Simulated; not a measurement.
# How well the gap of ZrSe2/ZrSe2 (1T multilayer) can be computed, part 2 of 2

The study climbs from cheap functionals to G0W0 on ZrSe2/ZrSe2 (1T multilayer) and then asks what each convergence step is worth.

Density functionals, hybrids, G0W0, plane waves, PAW. Known limits of the many-body steps: not at the basis limit; coarse mesh for a sheet; no spin-orbit coupling.

So far. Step 3 (LDA bands): The gap is indirect, with the least direct gap 0.79 eV higher. Step 4 (LDA+SOC): The gap by band count is 0.02 eV. The coupling has all but closed it or inverted the bands, so the difference from LDA may be no measure of the shift.

In doubt: masses and optical values from hybrid runs of this build are listed as unsure (step 8), which bears on the screening that GW takes from such a start.

## (5) HSE06

The screened hybrid is the usual rung above semilocal functionals: a quarter of exact exchange, cut off beyond a few ångström.

This step: DFT, HSE06, plane waves, PAW; PAW set soft_1.

input.yaml reads:

```yaml
crystal:
  lattice:
    - [3.7126241146, 0.0, 0.0]
    - [-1.8563120573, 3.2152267979, 0.0]
    - [0.0, 0.0, 41.4]
  atoms:
    - { symbol: Zr, position: [0.0, 0.0, 0.4281342289] }
    - { symbol: Se, position: [0.3333333333, 0.6666666667, 0.4661160946] }
    - { symbol: Se, position: [0.6666666667, 0.3333333333, 0.39033827] }
    - { symbol: Zr, position: [0.0, 0.0, 0.5718657711] }
    - { symbol: Se, position: [0.3333333333, 0.6666666667, 0.60966173] }
    - { symbol: Se, position: [0.6666666667, 0.3333333333, 0.5338839054] }
  periodic: [true, true, false]
kpoints:
  mp_grid: { grid: [6, 6, 1] }
  band_path:
    path: [[0.0, 0.0, 0.0], [0.5, 0.0, 0.0], [0.3333333333, 0.3333333333, 0.0]]
    npoints: 1
hamiltonian:
  xc: hse06
  pseudopotentials: { kind: paw, paw: { folder: soft_1 } }
scf:
  occupations: { method: fixed }
  n_extra_bands: 6
output:
  eigenvalues: true
```

On the command line:

```bash
dft run input.yaml --threads 4 --pin off --max-ram 17510MiB --backend cpu --events-out ev --progress --plain --runs-dir out
```

Numbers of over 12 decimals in the logs are rounded to 6 here.

Output:

```text
[...]
davidson cushion auto → on  (no smearing: the cushion is to keep the highest requested band from converging to the state above it; pin scf.eigensolver.cushion to override)
Crystal: 6 atoms, lattice volume = 494.189 Å³
Basis set: ecut = 420 eV, 9715 PW (Γ)
Bands: 50, of which v1, the nominal top of the filled ones, is band 44 counted from 1 (43 counted from 0)
Symmetry: 12 space group operations
[...]
k-points: 7 of 36
[...]
k-point 0: bands = [... 40 lower, -6.1139, -6.1139, -5.9579, -5.9579, -4.1832, -4.1832, -4.1587, -4.1587, ... 2 higher]
  k-point 1: bands = [... 40 lower, -7.1764, -6.8719, -6.6782, -6.4641, -4.2544, -4.2471, -3.3189, -3.3025, ... 2 higher]
  k-point 2: bands = [... 40 lower, -7.7856, -7.4024, -7.1651, -7.0773, -4.8369, -4.7330, -2.6015, -2.5236, ... 2 higher]
  k-point 6: bands = [... 40 lower, -8.6318, -8.4033, -8.4033, -8.1898, -3.2529, -3.2036, -2.8026, -2.8026, ... 2 higher]
  the weakly bound empty levels are not read free of the cell's end (exact_exchange)
[key lines of the parts left out:]
Free energy (F): -30263.260631 eV
Fermi energy:    -5.957923 eV
```

Elapsed: 2.4 min, on 4 threads of Arm Neoverse V2, shared host; peak memory 8.7 GiB; 9.1 min of CPU time.

This step gave:

| Property | Result |
| --- | --- |
| gap | 0.8830 eV |
| valence top at | Γ |
| conduction bottom at | M |
| least direct gap | 1.775 eV |
| ionisation potential (top face) | 5.958 eV |
| electron affinity (top face) | 5.075 eV |

The gap stands +0.71 eV against LDA.

## (6) G0W0, 6×6×1 mesh, 242 empty bands, screening to 36 eV, PAW set soft_1 files

G0W0 replaces the xc potential by the self-energy, built once from these orbitals. Only a window of levels is corrected, while the sums run over the empty bands that the input names. This step takes PAW set soft_1 files.

This step: G0W0 on LDA, plane waves, PAW; PAW set soft_1.

Changes to input.yaml since step 5:

```diff
@@ -15,12 +15,12 @@
   mp_grid: { grid: [6, 6, 1] }
-  band_path:
-    path: [[0.0, 0.0, 0.0], [0.5, 0.0, 0.0], [0.3333333333, 0.3333333333, 0.0]]
-    npoints: 1
 hamiltonian:
-  xc: hse06
-  pseudopotentials: { kind: paw, paw: { folder: soft_1 } }
+  xc: lda
+  pseudopotentials: { kind: paw, paw: { folder: soft_1 }, xc_functional: pbe }
 scf:
   occupations: { method: fixed }
-  n_extra_bands: 6
-output:
-  eigenvalues: true
+gw:
+  n_empty_bands: 242
+  ecut_chi: 36
+  qp_bands: [v2, c2]
+  qp_kpoints: band_edges
+  screening: { model: contour_deformation }
```

Output:

```text
[...]
Crystal: 6 atoms, lattice volume = 494.189 Å³
Basis set: ecut = 420 eV, 9715 PW (Γ)
Bands: 53, of which v1, the nominal top of the filled ones, is band 44 counted from 1 (43 counted from 0)
Symmetry: 12 space group operations
[...]
k-points: 7 of 36
[...]
2    45     -5.2662   -10.1229    -4.0115   -14.9794  0.7057    -4.3601    -4.4212  root
     2    46     -5.1550   -10.3628    -3.9797   -15.1996  0.7045    -4.2307    -4.2979  root
     3    43     -6.9232   -17.1149     2.1790   -15.0959  0.6956    -6.7649    -6.7632  root
     3    44     -6.6707   -17.6149     2.1875   -15.6031  0.7051    -6.4965    -6.4950  root
     3    45     -5.4694   -10.2932    -3.7990   -14.9181  0.7073    -4.5895    -4.6435  root
     3    46     -5.3368   -10.5773    -3.7837   -15.2036  0.7061    -4.4312    -4.4941  root
[key lines of the parts left out:]
SCF converged after 10 iterations
Free energy (F): -29695.903028 eV
Fermi energy:    -5.637705 eV
```

The job ended after 92 s (4 threads; peak memory 2.1 GiB).

Numbers from this step:

| Quantity | Value |
| --- | --- |
| bands summed | 286 |
| plane waves in the screening matrix | 227 |
| G0W0 gap on the mesh | 0.6804 eV |
| k of the valence top | 0, 0, 0 |
| k of the conduction bottom | 0, -0.5, 0 |
| starting gap on the mesh | 0.1683 eV |
| least direct G0W0 gap on the computed points | 1.612 eV |

The gap on the mesh goes from 0.17 eV to 0.68 eV, a correction of +0.51 eV. Between the two edge states, bare exchange in place of the xc potential would open the gap by 6.01 eV, and correlation takes back 5.50 eV.

## (7) G0W0, 6×6×1 mesh, 588 empty bands, screening to 65 eV, PAW set soft_1 files

Another rung: the empty bands reach about as high as the screening cutoff, so the two stay in balance.

Changes to input.yaml since step 6:

```diff
@@ -20,5 +20,6 @@
   occupations: { method: fixed }
+  convergence: { dr2_threshold: 1.0e-10 }
 gw:
-  n_empty_bands: 242
-  ecut_chi: 36
+  n_empty_bands: 588
+  ecut_chi: 65.0
   qp_bands: [v2, c2]
```

Output:

```text
[...]
Crystal: 6 atoms, lattice volume = 494.189 Å³
Basis set: ecut = 420 eV, 9715 PW (Γ)
Bands: 53, of which v1, the nominal top of the filled ones, is band 44 counted from 1 (43 counted from 0)
Symmetry: 12 space group operations
[...]
k-points: 7 of 36
[...]
SCF iter   1: F=—  HF=-29697.029721 eV  |F-HF|=—  |Δ(HF+E_count)|=         —  Δρ=2.09e-2  dr2=3.23e0  ethr=3.10e-3  ⟨swp⟩=6.9  Hψ=1393  notcnv=0  defer=46
[...]
SCF iter  12: F=-29695.903028 eV  HF=-29695.903028 eV  |F-HF|=1.09e-11  |Δ(HF+E_count)|=  3.42e-10  Δρ=1.18e-7  dr2=5.52e-11  ethr=1.00e-12  ⟨swp⟩=20.6  Hψ=2109  notcnv=0
SCF 1 converged in 12 iterations: F = -29695.903028 eV  dr2 = 5.52e-11
[...]
G₀W₀ screening: q 1/7
[... further progress lines ...]
SCF converged after 12 iterations
Free energy (F): -29695.903028 eV
[...]
Internal energy: -29695.903028 eV  (E = F + TS)
E sigma→0 (E₀):  -29695.903028 eV
Fermi energy:    -5.637614 eV
[...]
--- Band table (eV; the first three rows and the last of 7) ---
  k-point 0: bands = [... 40 lower, -5.7851, -5.7851, -5.6376, -5.6376, -4.6839, -4.6839, -4.6611, -4.6611, ... 5 higher]
  k-point 1: bands = [... 40 lower, -6.7750, -6.5323, -6.3597, -6.1213, -4.7424, -4.7242, -3.8699, -3.8406, ... 5 higher]
  k-point 2: bands = [... 40 lower, -7.3193, -6.9492, -6.7313, -6.6584, -5.2661, -5.1549, -3.2713, -3.1991, ... 5 higher]
  k-point 6: bands = [... 40 lower, -8.0486, -7.8453, -7.8453, -7.5994, -3.8718, -3.8365, -3.4482, -3.4482, ... 5 higher]
[...]
0    43     -5.6376   -17.5815     1.3944   -16.1940  0.7094    -5.6306    -5.6306  root
     0    44     -5.6376   -17.5815     1.3944   -16.1940  0.7094    -5.6306    -5.6306  root
     0    45     -4.6839   -10.6518    -4.8607   -16.2560  0.6902    -3.8947    -3.9404  root
     0    46     -4.6839   -10.6518    -4.8607   -16.2560  0.6902    -3.8947    -3.9404  root
     1    43     -6.3597   -16.8428     1.1421   -15.7387  0.7003    -6.3217    -6.3216  root
     1    44     -6.1213   -17.0366     1.5928   -15.4171  0.7010    -6.1481    -6.1480  root
     1    45     -4.7424   -10.4084    -4.6207   -15.7128  0.6918    -4.0218    -4.0586  root
     1    46     -4.7242   -10.5348    -4.5737   -15.7972  0.6930    -3.9980    -4.0355  root
     2    43     -6.7313   -17.2948     1.6747   -15.5655  0.6960    -6.7862    -6.7859  root
     2    44     -6.6584   -17.2272     1.8277   -15.3448  0.6919    -6.7130    -6.7131  root
     2    45     -5.2661   -10.1229    -4.2306   -14.9794  0.7002    -4.6134    -4.6402  root
     2    46     -5.1549   -10.3628    -4.1991   -15.1996  0.6986    -4.4882    -4.5171  root
     3    43     -6.9231   -17.1149     1.9262   -15.0959  0.6883    -7.0166    -7.0159  root
     3    44     -6.6707   -17.6149     1.9119   -15.6031  0.6982    -6.7710    -6.7706  root
     3    45     -5.4693   -10.2932    -4.0173   -14.9181  0.7016    -4.8378    -4.8617  root
     3    46     -5.3367   -10.5773    -4.0027   -15.2036  0.7002    -4.6861    -4.7131  root
```

Wall time 7.5 min (4 threads); peak memory 4.8 GiB; 29 min of CPU time.

Numbers from this step:

* bands summed: 632
* plane waves in the screening matrix: 625
* q-points in the mesh: 36
* G0W0 gap on the mesh: 0.7689 eV
* k of the valence top: 0, 0, 0
* k of the conduction bottom: 0, -0.5, 0
* starting gap on the mesh: 0.1683 eV
* Z at the valence top: 0.7094
* Z at the conduction bottom: 0.7016
* least direct G0W0 gap on the computed points: 1.690 eV

Against the run with 6×6×1 mesh, 242 empty bands, screening to 36 eV, PAW set soft_1 files, the gap moves by +0.09 eV.

Limits: finite bands, cutoff and mesh; coarse mesh for a sheet; no spin-orbit coupling. v1 is the top filled band, c1 the lowest empty one. The levels before and after the correction (eV, zero at the valence-band top of each column):

|  | conduction bottom | valence top |
| --- | --- | --- |
| Kohn-Sham | 0.17 | 0.00 |
| G0W0 | 0.77 | 0.00 |

|  | level | occupation | energy (eV) |
| --- | --- | --- | --- |
| Kohn-Sham | Γ v2-v1 | 2 | 0.000 |
| Kohn-Sham | Γ c1-c2 | 0 | 0.954 |
| Kohn-Sham | (0 -0.5 0) v2 | 2 | -1.285 |
| Kohn-Sham | (0 -0.5 0) v1 | 2 | -1.033 |
| Kohn-Sham | (0 -0.5 0) c1 | 0 | 0.168 |
| Kohn-Sham | (0 -0.5 0) c2 | 0 | 0.301 |
| G0W0 | Γ v2-v1 | 2 | 0.000 |
| G0W0 | Γ c1-c2 | 0 | 1.690 |
| G0W0 | (0 -0.5 0) v2 | 2 | -1.385 |
| G0W0 | (0 -0.5 0) v1 | 2 | -1.140 |
| G0W0 | (0 -0.5 0) c1 | 0 | 0.769 |
| G0W0 | (0 -0.5 0) c2 | 0 | 0.918 |

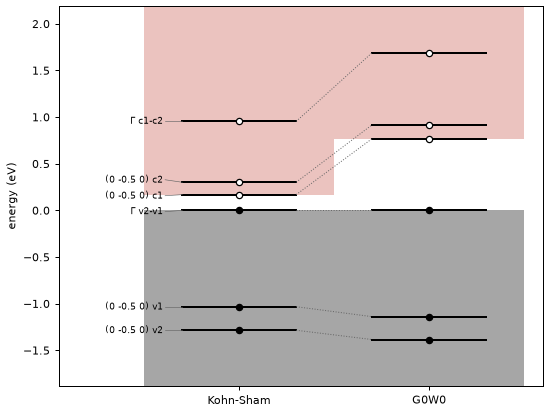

Levels before and after the correction. Shaded: valence and conduction bands. Filled marks are occupied levels, open marks empty ones.

The parts of the quasiparticle energy at the two band edges (eV; QP = start + Σx + Σc − Vxc):

| run | edge | start | Σx | Σc | Vxc | Z | QP |
| --- | --- | --- | --- | --- | --- | --- | --- |
| 286 bands | valence top | -5.64 | -17.58 | 1.70 | -16.19 | 0.72 | -5.32 |
| 286 bands | conduction bottom | -5.47 | -10.29 | -3.80 | -14.92 | 0.71 | -4.64 |
| 632 bands | valence top | -5.64 | -17.58 | 1.39 | -16.19 | 0.71 | -5.63 |
| 632 bands | conduction bottom | -5.47 | -10.29 | -4.02 | -14.92 | 0.70 | -4.86 |

## (8) G0W0@HSE06, 6×6×1 mesh, 273 empty bands, screening to 39 eV, PAW set soft_1 files

The same correction from a different start measures what one shot leaves open. Bands and cutoff are not those of the step before, so part of the change comes from them.

This step: G0W0 on HSE06, plane waves, PAW; PAW set soft_1.

Changes to input.yaml since step 7:

```diff
@@ -16,10 +16,9 @@
 hamiltonian:
-  xc: lda
-  pseudopotentials: { kind: paw, paw: { folder: soft_1 }, xc_functional: pbe }
+  xc: hse06
+  pseudopotentials: { kind: paw, paw: { folder: soft_1 } }
 scf:
   occupations: { method: fixed }
-  convergence: { dr2_threshold: 1.0e-10 }
 gw:
-  n_empty_bands: 588
-  ecut_chi: 65.0
+  n_empty_bands: 273
+  ecut_chi: 39
   qp_bands: [v2, c2]
```

Output:

```text
[...]
Crystal: 6 atoms, lattice volume = 494.189 Å³
Basis set: ecut = 420 eV, 9715 PW (Γ)
Bands: 53, of which v1, the nominal top of the filled ones, is band 44 counted from 1 (43 counted from 0)
Symmetry: 12 space group operations
[...]
k-points: 7 of 36
[...]
SCF iter   9: F=-30251.990577 eV  HF=-30251.990582 eV  |F-HF|=4.87e-6  |Δ(HF+E_count)|=   1.67e-6  Δρ=2.37e-5  dr2=4.99e-6  ethr=3.34e-8  ⟨swp⟩=4.3  Hψ=1243  notcnv=0  defer=1
[...]
1    45     -4.2545    -9.9667    -4.0528   -14.5861  0.7502    -3.6777    -3.6879  root
     1    46     -4.2471   -10.0508    -4.0145   -14.6432  0.7513    -3.6587    -3.6692  root
[...]
3    43     -7.3923   -17.2357     2.0732   -15.4004  0.7500    -7.1561    -7.1544  root
     3    44     -7.1515   -17.6574     2.0728   -15.8376  0.7573    -6.9001    -6.8985  root
     3    45     -5.0749    -9.7369    -3.6048   -13.8706  0.7591    -4.5383    -4.5461  root
     3    46     -4.9481    -9.9909    -3.5698   -14.1175  0.7584    -4.3824    -4.3913  root
[key lines of the parts left out:]
Free energy (F): -30263.260631 eV
Fermi energy:    -5.957910 eV
```

Elapsed: 12 min, on 4 threads; peak memory 8.7 GiB; 46 min of CPU time.

This step gave:

- bands summed: 317
- plane waves in the screening matrix: 241
- G0W0 gap on the mesh: 1.101 eV
- k of the valence top: 0, 0, 0
- k of the conduction bottom: 0, -0.5, 0
- starting gap on the mesh: 0.8830 eV
- least direct G0W0 gap on the computed points: 2.070 eV

Against the run with 6×6×1 mesh, 588 empty bands, screening to 65 eV, PAW set soft_1 files on LDA, the gap moves by +0.33 eV, while the start moved by +0.71 eV.

## (9) The ladder

Times are wall times on 4 threads of Arm Neoverse V2, shared host, good to a factor of about two. G0W0 rows are gaps on the mesh, lowered by the amount that the mesh misses the start's edges, a rough step that assumes the same correction there.

| level | gap (eV) | least direct gap (eV) | time |
| --- | --- | --- | --- |
| LDA | 0.17 | 0.95 | 7.1 s |
| LDA+SOC | 0.02 | 0.80 | 33 s |
| HSE06 | 0.88 | 1.77 | 2.4 min |
| G0W0@LDA (242 empty bands) | 0.68 | - | 92 s |
| G0W0@LDA (588 empty bands) | 0.77 | - | 7.5 min |
| G0W0@HSE06 (273 empty bands) | 1.10 | - | 12 min |

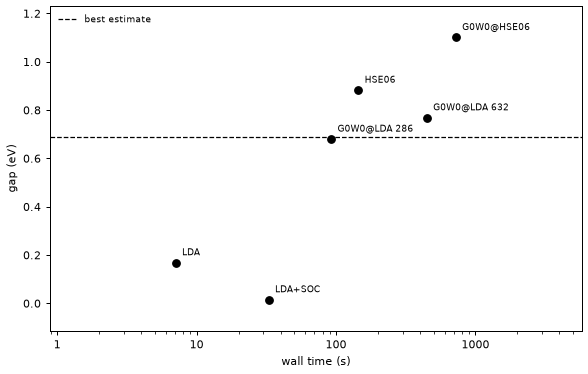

Result against wall time.

## (10) Adding up the best estimate

| term | eV | running total (eV) |
| --- | --- | --- |
| G0W0 on the mesh, top rung | 0.769 | 0.769 |
| to the limit, by a line in one over the bands through the two top rungs | +0.073 | 0.842 |
| spin-orbit change, from LDA | −0.153 | 0.689 |

## (11) Results

```json
{
  "LDA gap": "0.17 eV, indirect",
  "HSE06": "0.88 eV",
  "G0W0, top rung on the mesh": "0.77 eV",
  "best estimate, G0W0@LDA with spin-orbit change": "0.69 eV",
  "GW settings of the top rung": "6×6×1 mesh, 588 empty bands, screening to 65 eV, PAW set soft_1 files",
  "known limits": "one-shot GW, static lattice; one k mesh, untested; coarse mesh for a sheet"
}
```

**Reading.** The best estimate for G0W0@LDA is 0.69 eV, indirect by LDA+SOC, against 0.02 eV at the start (both with spin-orbit coupling). The limit rests on the two highest rungs, unchecked by another pair. Among the functionals HSE06 comes nearest: +0.04 eV from the estimate without its spin-orbit term (0.84 eV). All runs took 25 min, 86 % of it in G0W0. The mesh in the plane is coarse for a sheet; gap and any exciton binding can still move on denser ones.

[Paths, hosts, dates, memory and timing lines, banners, echoed tables and standing remarks are left out of the program output.]

[Logs are printed without paths, hosts, clocks, repeated set-up lines and the standing remarks that a program may print on its own settings, such as how far it seeks lower states.]

[Runs of the session that timed out or met a known fault of the program may be left out.]

[Cells called generated may have been cut or substituted from an entry of the Crystallography Open Database or the Materials Project.]

[Hosts, paths, dates, database ids (printed as entryN), source tags and the programs' standing remarks are cut or masked in the printed files.]
